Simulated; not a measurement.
# Amorphous C: valence band and core levels, part 7 of 7

Aim: make a small model of amorphous C and see how disorder spreads its core levels and valence spectrum.

DFT, LDA, plane-wave PAW, scalar-relativistic; PAW set soft_1.

So far. Step 7 (Valence states): The largest force component on a free atom is 0.026 eV/Å, so the atoms are at rest for these settings too. At the Fermi level the DOS is 3.97 states/eV a cell, and on the broadened curves C 2p holds 94 % of the total there.

### Step 8. Z+1 stand-in on atom 1

System of this step: C41N. The cell holds 42 atoms: 1 N and 41 C. Its edges and angles: a = 6.855 Å, b = 6.855 Å, c = 6.855 Å, α = 90.0°, β = 90.0°, γ = 90.0°.

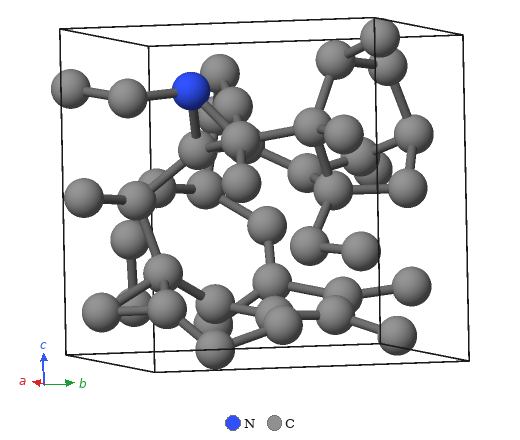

The cell of this step (nitrogen blue, carbon grey). Some periodic images of atoms are drawn too.

An atom with a screened core hole acts much like the next element, so total energies with that element on different sites give core-level shifts.

Input file input.yaml:

```yaml
crystal:
  lattice:
    - [6.8554839657, 0.0, 0.0]
    - [0.0, 6.8554839657, 0.0]
    - [0.0, 0.0, 6.8554839657]
  atoms:
    - { symbol: "N", position: [-0.1670740915, 0.3662950369, 0.8055386273] }
    - { symbol: C, position: [0.4634654007, 0.43174029, 0.6589816296] }
    - { symbol: C, position: [0.4329409317, 0.6183045449, 0.5668316291] }
    - { symbol: C, position: [-0.0376990315, 0.5573377576, 0.5097910403] }
    - { symbol: C, position: [0.3683436456, 0.9412950422, 0.677749224] }
    - { symbol: C, position: [0.8093878326, 0.5144313736, 0.6495797079] }
    - { symbol: C, position: [0.6840438904, 0.6024143085, 0.0878097851] }
    - { symbol: C, position: [1.0566738763, 0.3820503691, 0.433087048] }
    - { symbol: C, position: [0.8772962314, 0.9095464835, 0.2927167545] }
    - { symbol: C, position: [0.6715443922, 0.1411457461, 0.4855083656] }
    - { symbol: C, position: [0.2397402188, 1.084393445, 0.5486889329] }
    - { symbol: C, position: [0.6316420233, 1.2100174846, 0.262371963] }
    - { symbol: C, position: [0.795326883, 1.2661997185, 0.1419279951] }
    - { symbol: C, position: [0.7586869579, 0.7137009359, 0.3223583166] }
    - { symbol: C, position: [0.2405833881, 1.0062040685, 0.1873205477] }
    - { symbol: C, position: [0.3680592739, 0.8762625887, 0.0625255414] }
    - { symbol: C, position: [0.4527990125, 1.3237574797, 0.1739994981] }
    - { symbol: C, position: [0.7929202237, 0.4163334412, 1.0133976402] }
    - { symbol: C, position: [0.4570129631, 0.886952422, 0.8841586733] }
    - { symbol: C, position: [0.2392493526, 0.2562103117, 0.1244828194] }
    - { symbol: C, position: [0.1934475403, 1.2794928443, -0.1043974231] }
    - { symbol: C, position: [0.2722165539, 0.7431141981, 0.6213644768] }
    - { symbol: C, position: [1.0752987032, 0.842869166, 0.230058813] }
    - { symbol: C, position: [0.6051889563, 0.748594162, 0.4998045194] }
    - { symbol: C, position: [0.346609867, 0.6748950055, 0.1339864977] }
    - { symbol: C, position: [0.911922499, 0.8716560629, 0.6506595734] }
    - { symbol: C, position: [0.9143391507, 1.007059475, 0.8203005062] }
    - { symbol: C, position: [0.4865955493, 0.5222611141, 0.130157853] }
    - { symbol: C, position: [0.3298063607, 1.3572752822, 0.7852903561] }
    - { symbol: C, position: [0.7760512775, 1.053198628, 1.1404434639] }
    - { symbol: C, position: [0.7378221633, 0.7251322861, 0.6873868939] }
    - { symbol: C, position: [0.3339961229, 1.0238612192, 0.3878454079] }
    - { symbol: C, position: [0.073633256, 0.7259767572, 0.593142354] }
    - { symbol: C, position: [1.1318597805, 0.4160834344, 0.2537520217] }
    - { symbol: C, position: [-0.1232730186, 1.0317268923, 0.4869691288] }
    - { symbol: C, position: [-0.0014544744, 1.2110020392, 0.7794872258] }
    - { symbol: C, position: [0.1568109655, 0.6465116255, 0.2019240436] }
    - { symbol: C, position: [0.6569743596, 0.7782574777, 0.8962828803] }
    - { symbol: C, position: [0.0456686309, 1.1859368446, 0.5520202341] }
    - { symbol: C, position: [0.778171071, 0.9548415347, 0.9516642647] }
    - { symbol: C, position: [0.515683913, 0.9596814101, 0.5041863497] }
    - { symbol: C, position: [0.6638483303, 1.3371720027, 0.6345252744] }
kpoints:
  mp_grid: { grid: [2, 2, 2] }
scf:
  occupations: { method: fermi_dirac, width: 0.03 }
  n_extra_bands: 31
hamiltonian:
  xc: lda
  pseudopotentials: { kind: paw, paw: { folder: soft_1 }, xc_functional: pbe }
output:
  forces: true
```

Started as:

```console
dft run input.yaml --threads 8 --pin off --max-ram 23552MiB --backend cpu --events-out ev --progress --plain --runs-dir out
```

Numbers of over 12 decimals in the logs are rounded to 6 here.

The program printed:

```text
[...]
Crystal: 42 atoms, lattice volume = 322.192 Å³
Basis set: ecut = 420 eV, 6355 PW (Γ)
Bands: 116, of which v1, the nominal top of the filled ones, is band 85 counted from 1 (84 counted from 0)
Symmetry: 1 space group operations
[...]
k-points: 8
[...]
SCF iter   1: F=—  HF=-10320.621658 eV  |F-HF|=—  |Δ(HF+E_count)|=         —  Δρ=1.23e-1  dr2=5.04e1  ethr=3.10e-3  ⟨swp⟩=6.0  Hψ=3773  notcnv=0  defer=138
[...]
SCF iter  12: F=-10301.835393 eV  HF=-10301.835393 eV  |F-HF|=6.12e-9  |Δ(HF+E_count)|=   1.70e-8  Δρ=1.11e-6  dr2=1.06e-8  ethr=5.92e-11  ⟨swp⟩=4.0  Hψ=2714  notcnv=0
SCF 1 converged in 12 iterations: F = -10301.835393 eV  dr2 = 1.06e-8
[...]
SCF converged after 12 iterations
Free energy (F): -10301.835393 eV
[...]
Internal energy: -10301.814339 eV  (E = F + TS)
E sigma→0 (E₀):  -10301.824866 eV
Entropy (-TS):   -0.021054 eV (-0.501 meV/atom)
Fermi energy:    9.280496 eV
[...]
--- Forces (eV/Å), atoms counted from 1 ---
  atom   1  N      0.25156736     0.39817622     1.03800878
  atom   2  C     -0.02722621    -0.01097772     0.32207322
  atom   3  C      0.08338352    -0.13706916    -0.16038304
  atom   4  C      0.51886105     0.02045668     0.26203078
  atom   5  C     -0.02027760    -0.12087898     0.07921512
  atom   6  C     -0.73341263    -0.54506552    -0.32141335
  atom   7  C     -0.04694695     0.07309049    -0.36491640
  atom   8  C     -0.08983050    -0.04649788     0.02306138
  atom   9  C      0.23765578    -0.09831199     0.07068634
  atom  10  C      0.27823944    -0.37786717     0.23652018
  atom  11  C      0.03931338    -0.01986055     0.25965932
  atom  12  C     -0.35674580     0.28438652    -0.01479505
  atom  13  C      0.28231443    -0.37900208    -0.44843602
  atom  14  C     -0.09337270    -0.04314158    -0.08962308
  atom  15  C     -0.04072646    -0.03377480     0.04982409
  atom  16  C     -0.04676670    -0.18559426    -0.07893721
  atom  17  C      0.01270268    -0.08646272     0.09594594
  atom  18  C      0.21900406    -0.01548129    -0.26502379
  atom  19  C      0.17586123     0.31641278    -0.06561637
  atom  20  C     -0.00565131    -0.09001606     0.07215836
  atom  21  C     -0.12744143     0.32339006     0.04176775
  atom  22  C      0.10407388    -0.06047299    -0.12589324
  atom  23  C     -0.02373186    -0.00750092    -0.11368759
  atom  24  C     -0.06672289    -0.15199384     0.30119900
  atom  25  C      0.35137513    -0.19579094     0.01972987
  atom  26  C      0.14016259     0.07687385    -0.05027905
  atom  27  C     -0.04069383     0.31562553    -0.04722314
  atom  28  C     -0.28226564     0.32019122     0.03124378
  atom  29  C      0.03074966    -0.25449833    -0.11098538
  atom  30  C      0.00213607     0.02633404     0.06692150
  atom  31  C      0.09547310     0.24134679     0.20050762
  atom  32  C     -0.03084819     0.02953100    -0.06542681
  atom  33  C     -0.01216731    -0.01775213     0.22881743
  atom  34  C      0.15206683    -0.02770926    -0.06913831
  atom  35  C     -0.05388667    -0.09406592     0.03572335
  atom  36  C      0.37698620    -0.48310654     0.10935360
  atom  37  C      0.02492588     0.08258910     0.04482877
  atom  38  C     -0.05372968     0.08305626     0.05150089
  atom  39  C     -0.25352065     0.15953345    -0.13052793
  atom  40  C     -0.26223942     0.05324869     0.08068607
  atom  41  C     -0.08366206     0.02434335     0.06727008
  atom  42  C     -0.62497498     0.65432286    -1.26643677
  max |Σ_I F_I| component: 1.63e-5 eV/Å
```

Elapsed: 3.6 s, on 8 threads of Arm Neoverse V1, shared host; peak memory 1.7 GiB.

This run has no spin polarisation although its electron count is odd.

This step gave:

```yaml
free_energy: -10301.8354 eV
energy_at_zero_smearing: -10301.8249 eV
smearing_term_ts: 0.02105 eV
fermi_energy: 9.280 eV
```

The largest force, 1.56 eV/Å, shows that the atoms would still move at this level, mesh and basis.

### Step 9. Z+1 stand-in on atom 2

System of this step: C41N. The cell holds 42 atoms: 41 C and 1 N. Its edges and angles: a = 6.855 Å, b = 6.855 Å, c = 6.855 Å, α = 90.0°, β = 90.0°, γ = 90.0°.

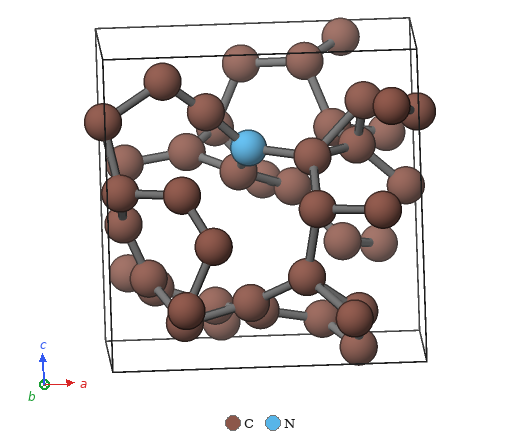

The cell of this step (carbon brown, nitrogen blue). Some periodic images of atoms are drawn too.

The same swap on atom 2.

Edit input.yaml of step 8 so:

```diff
@@ -6,4 +6,4 @@
   atoms:
-    - { symbol: "N", position: [-0.1670740915, 0.3662950369, 0.8055386273] }
-    - { symbol: C, position: [0.4634654007, 0.43174029, 0.6589816296] }
+    - { symbol: C, position: [-0.1670740915, 0.3662950369, 0.8055386273] }
+    - { symbol: "N", position: [0.4634654007, 0.43174029, 0.6589816296] }
     - { symbol: C, position: [0.4329409317, 0.6183045449, 0.5668316291] }
```

The program printed:

```text
[...]
Crystal: 42 atoms, lattice volume = 322.192 Å³
Basis set: ecut = 420 eV, 6355 PW (Γ)
Bands: 116, of which v1, the nominal top of the filled ones, is band 85 counted from 1 (84 counted from 0)
Symmetry: 1 space group operations
[...]
k-points: 8
[...]
atom   5  C     -0.00319093    -0.11695098     0.03187959
  atom   6  C     -0.18587064     0.02467958     0.09628282
  atom   7  C      0.00051061    -0.00965991    -0.04173854
  atom   8  C      0.03384561    -0.03127150     0.14838439
[...]
atom  39  C      0.00050665    -0.06621322     0.00821565
  atom  40  C     -0.13303319     0.01417044     0.02047819
  atom  41  C     -0.14112568    -0.12284736     0.03295490
  atom  42  C     -0.32493150     0.39550061    -0.01087537
  max |Σ_I F_I| component: 6.05e-5 eV/Å
[key lines of the parts left out:]
SCF converged after 11 iterations
Free energy (F): -10302.495607 eV
Fermi energy:    9.004810 eV
```

Wall time 3.5 s (8 threads); peak memory 1.6 GiB.

Numbers from this step:

- free energy: -10302.4956 eV
- energy at zero smearing: -10302.4872 eV
- smearing term TS: 0.01675 eV
- Fermi energy: 9.005 eV

### Step 10. Z+1 stand-in on atom 3

System of this step: C41N. The cell holds 42 atoms: 41 C and 1 N. Cell: a = 6.855 Å, b = 6.855 Å, c = 6.855 Å, α = 90.0°, β = 90.0°, γ = 90.0°.

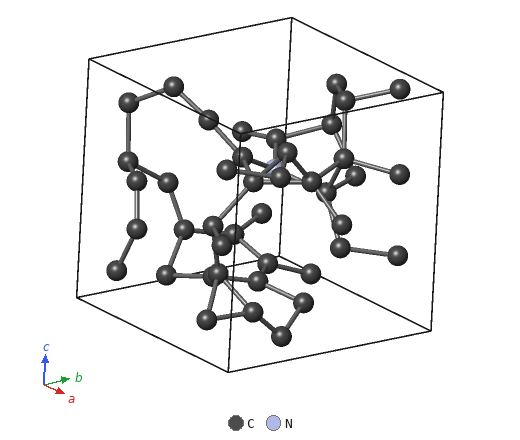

The cell of this step (carbon dark grey, nitrogen light blue). Some periodic images of atoms are drawn too.

The same swap on atom 3.

Edit input.yaml of step 9 so:

```diff
@@ -7,4 +7,4 @@
     - { symbol: C, position: [-0.1670740915, 0.3662950369, 0.8055386273] }
-    - { symbol: "N", position: [0.4634654007, 0.43174029, 0.6589816296] }
-    - { symbol: C, position: [0.4329409317, 0.6183045449, 0.5668316291] }
+    - { symbol: C, position: [0.4634654007, 0.43174029, 0.6589816296] }
+    - { symbol: "N", position: [0.4329409317, 0.6183045449, 0.5668316291] }
     - { symbol: C, position: [-0.0376990315, 0.5573377576, 0.5097910403] }
```

The program printed:

```text
[...]
Crystal: 42 atoms, lattice volume = 322.192 Å³
Basis set: ecut = 420 eV, 6355 PW (Γ)
Bands: 116, of which v1, the nominal top of the filled ones, is band 85 counted from 1 (84 counted from 0)
Symmetry: 1 space group operations
[...]
k-points: 8
[...]
atom   5  C     -0.04595507    -0.35471106     0.25916495
  atom   6  C      0.03270762     0.02989789     0.04701424
  atom   7  C      0.05156179    -0.02718512    -0.03075183
  atom   8  C      0.01353010    -0.01844976    -0.01910404
[...]
atom  39  C     -0.00023927    -0.00880796    -0.00190531
  atom  40  C     -0.10316351    -0.00628031    -0.04094015
  atom  41  C     -0.26599041    -0.17549396     0.00605760
  atom  42  C     -0.39878048     0.19086521    -0.22853547
  max |Σ_I F_I| component: 6.88e-5 eV/Å
[key lines of the parts left out:]
SCF converged after 9 iterations
Free energy (F): -10303.596027 eV
Fermi energy:    8.905887 eV
```

Elapsed: 2.9 s, on 8 threads; peak memory 1.7 GiB; 21 s of CPU time.

This step gave:

| Item | Value |
| --- | --- |
| free energy | -10303.5960 eV |
| energy at zero smearing | -10303.5923 eV |
| smearing term TS | 0.007411 eV |
| Fermi energy | 8.906 eV |

### Step 11. Z+1 stand-in on atom 4

System of this step: C41N. The cell holds 42 atoms: 41 C and 1 N. Its edges and angles: a = 6.855 Å, b = 6.855 Å, c = 6.855 Å, α = 90.0°, β = 90.0°, γ = 90.0°.

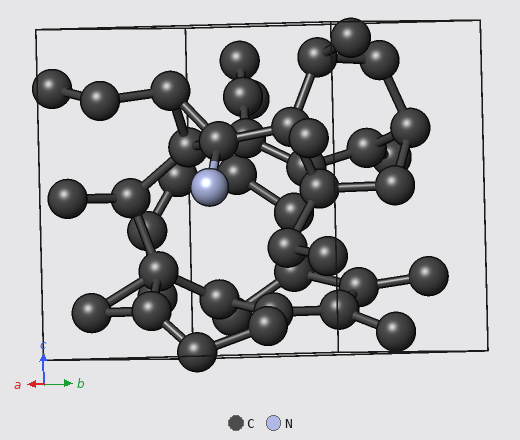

The cell of this step (carbon dark grey, nitrogen light blue). Some periodic images of atoms are drawn too.

The same swap on atom 4.

Edit input.yaml of step 10 so:

```diff
@@ -8,4 +8,4 @@
     - { symbol: C, position: [0.4634654007, 0.43174029, 0.6589816296] }
-    - { symbol: "N", position: [0.4329409317, 0.6183045449, 0.5668316291] }
-    - { symbol: C, position: [-0.0376990315, 0.5573377576, 0.5097910403] }
+    - { symbol: C, position: [0.4329409317, 0.6183045449, 0.5668316291] }
+    - { symbol: "N", position: [-0.0376990315, 0.5573377576, 0.5097910403] }
     - { symbol: C, position: [0.3683436456, 0.9412950422, 0.677749224] }
```

The program printed:

```text
[...]
Crystal: 42 atoms, lattice volume = 322.192 Å³
Basis set: ecut = 420 eV, 6355 PW (Γ)
Bands: 116, of which v1, the nominal top of the filled ones, is band 85 counted from 1 (84 counted from 0)
Symmetry: 1 space group operations
[...]
k-points: 8
[...]
atom   5  C     -0.14088947    -0.18280954     0.09975000
  atom   6  C      0.60685432     0.04321069    -0.43485673
  atom   7  C     -0.09316768    -0.20050791    -0.00264750
  atom   8  C     -0.36289860     0.59471412     0.61429106
[...]
atom  39  C     -0.15427839     0.09568572     0.16664580
  atom  40  C     -0.12693280    -0.02336693    -0.00861076
  atom  41  C      0.00233540     0.16816859    -0.02819220
  atom  42  C      0.05272910     0.15406837    -0.31692184
  max |Σ_I F_I| component: 2.12e-5 eV/Å
[key lines of the parts left out:]
SCF converged after 13 iterations
Free energy (F): -10302.622365 eV
Fermi energy:    9.154703 eV
```

Elapsed: 3.5 s, on 8 threads; peak memory 1.7 GiB; 26 s of CPU time.

This step gave:

* free energy: -10302.6224 eV
* energy at zero smearing: -10302.6071 eV
* smearing term TS: 0.03058 eV
* Fermi energy: 9.155 eV

### Step 12. Z+1 stand-in on atom 5

System of this step: C41N. The cell holds 42 atoms: 41 C and 1 N. Its edges and angles: a = 6.855 Å, b = 6.855 Å, c = 6.855 Å, α = 90.0°, β = 90.0°, γ = 90.0°.

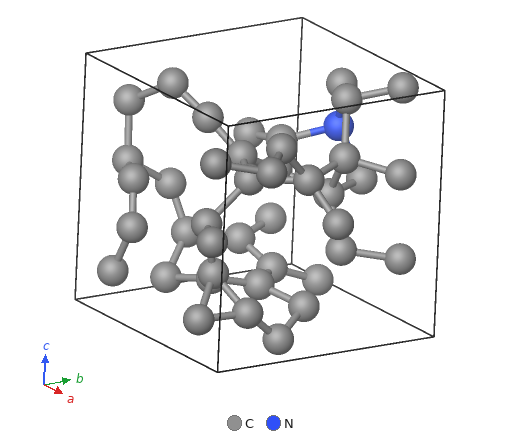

The cell of this step (carbon grey, nitrogen blue). Some periodic images of atoms are drawn too.

The same swap on atom 5.

Edit input.yaml of step 11 so:

```diff
@@ -9,4 +9,4 @@
     - { symbol: C, position: [0.4329409317, 0.6183045449, 0.5668316291] }
-    - { symbol: "N", position: [-0.0376990315, 0.5573377576, 0.5097910403] }
-    - { symbol: C, position: [0.3683436456, 0.9412950422, 0.677749224] }
+    - { symbol: C, position: [-0.0376990315, 0.5573377576, 0.5097910403] }
+    - { symbol: "N", position: [0.3683436456, 0.9412950422, 0.677749224] }
     - { symbol: C, position: [0.8093878326, 0.5144313736, 0.6495797079] }
```

The program printed:

```text
[...]
Crystal: 42 atoms, lattice volume = 322.192 Å³
Basis set: ecut = 420 eV, 6355 PW (Γ)
Bands: 116, of which v1, the nominal top of the filled ones, is band 85 counted from 1 (84 counted from 0)
Symmetry: 1 space group operations
[...]
k-points: 8
[...]
atom   5  N     -0.09052850    -0.74793845     0.50538616
  atom   6  C     -0.01428140    -0.02324629    -0.02815376
  atom   7  C     -0.12766632    -0.11772465     0.02373131
  atom   8  C      0.11746301    -0.01558098     0.00656125
[...]
atom  39  C     -0.13165325    -0.09704581     0.39495299
  atom  40  C     -0.18007033     0.08021292     0.03596707
  atom  41  C     -0.13393130    -0.08625034    -0.39473679
  atom  42  C     -0.11291773     0.06166429    -0.02392860
  max |Σ_I F_I| component: 9.92e-5 eV/Å
[key lines of the parts left out:]
SCF converged after 11 iterations
Free energy (F): -10301.753407 eV
Fermi energy:    9.172781 eV
```

Elapsed: 3.5 s, on 8 threads; peak memory 1.7 GiB.

This step gave:

```yaml
free_energy: -10301.7534 eV
energy_at_zero_smearing: -10301.7438 eV
smearing_term_ts: 0.01921 eV
fermi_energy: 9.173 eV
```

### Step 13. Z+1 stand-in on atom 6

System of this step: C41N. The cell holds 42 atoms: 41 C and 1 N. Cell: a = 6.855 Å, b = 6.855 Å, c = 6.855 Å, α = 90.0°, β = 90.0°, γ = 90.0°.

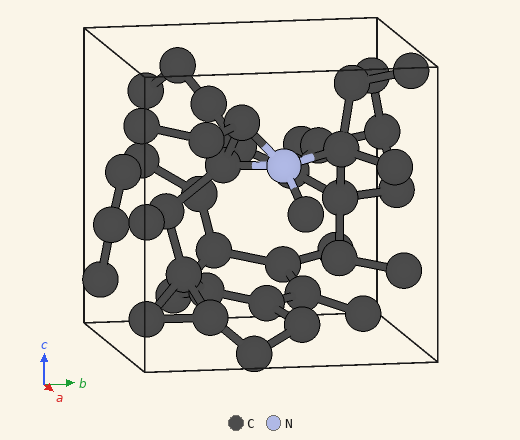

The cell of this step (carbon dark grey, nitrogen light blue). Some periodic images of atoms are drawn too.

The same swap on atom 6.

Edit input.yaml of step 12 so:

```diff
@@ -10,4 +10,4 @@
     - { symbol: C, position: [-0.0376990315, 0.5573377576, 0.5097910403] }
-    - { symbol: "N", position: [0.3683436456, 0.9412950422, 0.677749224] }
-    - { symbol: C, position: [0.8093878326, 0.5144313736, 0.6495797079] }
+    - { symbol: C, position: [0.3683436456, 0.9412950422, 0.677749224] }
+    - { symbol: "N", position: [0.8093878326, 0.5144313736, 0.6495797079] }
     - { symbol: C, position: [0.6840438904, 0.6024143085, 0.0878097851] }
```

The program printed:

```text
[...]
Crystal: 42 atoms, lattice volume = 322.192 Å³
Basis set: ecut = 420 eV, 6355 PW (Γ)
Bands: 116, of which v1, the nominal top of the filled ones, is band 85 counted from 1 (84 counted from 0)
Symmetry: 1 space group operations
[...]
k-points: 8
[...]
atom   5  C     -0.12930046    -0.13204875     0.06181193
  atom   6  N      0.57264681     0.24961370    -0.19788960
  atom   7  C     -0.13572101    -0.10372653    -0.00065249
  atom   8  C     -0.45409675    -0.28363481     0.35274834
[...]
atom  39  C      0.02336387    -0.10533606    -0.02072448
  atom  40  C     -0.15379189     0.02476429    -0.03810330
  atom  41  C     -0.15814856     0.12802732     0.25133977
  atom  42  C     -0.33987083    -0.18646308     0.77632638
  max |Σ_I F_I| component: 2.19e-5 eV/Å
[key lines of the parts left out:]
SCF converged after 12 iterations
Free energy (F): -10302.166422 eV
Fermi energy:    9.307565 eV
```

Elapsed: 3.4 s, on 8 threads; peak memory 1.7 GiB.

Numbers from this step:

```yaml
free_energy: -10302.1664 eV
energy_at_zero_smearing: -10302.1551 eV
smearing_term_ts: 0.02261 eV
fermi_energy: 9.308 eV
```

### Step 14. Shifts from the Z+1 runs

An atom with a screened core hole acts like the next element, so the difference of two such total energies is the shift between the two sites; positive is more bound. Shifts count from the last listed atom of each element.

```tsv
atom	region	replaced by	shell meant	free energy (eV)	shift (eV)
C1	-	N	1s	-10301.835	+0.33
C2	-	N	1s	-10302.496	-0.33
C3	-	N	1s	-10303.596	-1.43
C4	-	N	1s	-10302.622	-0.46
C5	-	N	1s	-10301.753	+0.41
C6	-	N	1s	-10302.166	+0.00
```

The stand-in's nearest image is 6.9 Å away. The method gives no absolute levels and the same shift for every shell of an atom.

### Step 15. What came out

```yaml
strongest_listed_peak_within_13_ev_of_the_zero_at_1486p7_ev: 12.1 eV binding, mostly C 2s
strongest_listed_peak_within_13_ev_of_the_zero_at_21p2_ev: 6.1 eV binding, mostly C 2p
spread_of_the_c_level_over_the_listed_sites: 1.84 eV
```

Over the listed sites the core levels spread as follows: C 1.84 eV. Among the sites run, the most bound C 1s level is that of C5, bonded to 4 C; the least bound, 1.84 eV shallower, that of C3, bonded to 3 C. With the next element in place the extra electron enters the lowest empty band of the cell, and its attraction to the stand-in enters the order. At 21.2 eV the valence spectrum has its highest listed peaks within 10.8 eV at 4.4 eV (C 2p), 4.8 eV (C 2p), 5.2 eV (C 2p), 6.1 eV (C 2p) and 7.5 eV (C 2p). At 1486.7 eV the valence spectrum has its highest listed peaks within 21.7 eV at 14.5 eV (C 2s), 15.1 eV (C 2s), 16.8 eV (C 2s), 17.2 eV (C 2s) and 17.8 eV (C 2s). The shell named is the one with most of the intensity, cross sections included, not always the one with most states there. The dynamics last under a picosecond in a cell of a few dozen atoms, so the model holds more coordination defects than a real glass, and only a few sites got holes. The model has no clear gap, though such a glass is an insulator or semiconductor: dangling, strained and miscoordinated bonds left by the fast quench fill it, and the semilocal gap is too small to begin with.

[Logs are printed without paths, hosts, clocks, repeated set-up lines and the standing remarks that a program may print on its own settings, such as how far it seeks lower states.]

[Hosts, paths, dates, database ids (printed as entryN), source tags and the programs' standing remarks are cut or masked in the printed files.]

[Maps of the electrostatic potential energy from the program leave out the sawtooth potential of an applied field or a dipole correction, so their vacuum need not be flat; work functions include it.]
